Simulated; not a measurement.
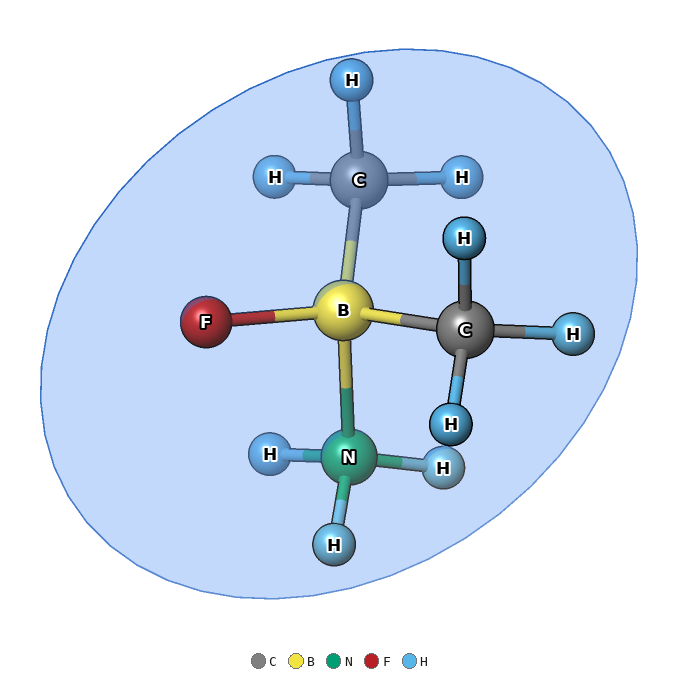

All proper rotation axes (lines) and mirror planes (discs) of the structure are drawn in. Distant atoms are faded towards the background colour. The computed structure is the end point of a PBE-D4/def2-SVP optimisation. No frequency run is at hand to confirm it as a minimum.

Name the symmetry elements and the point group.

Answer. It has 1 mirror plane. Point group Cs. The group has 2 operations. The geometry is achiral, and symmetry allows a dipole moment.

A run of the calculation behind this (14 atoms in its input) took 11 s of wall time on 4 threads of Arm Neoverse V1. The host was shared, and the program was a development build.
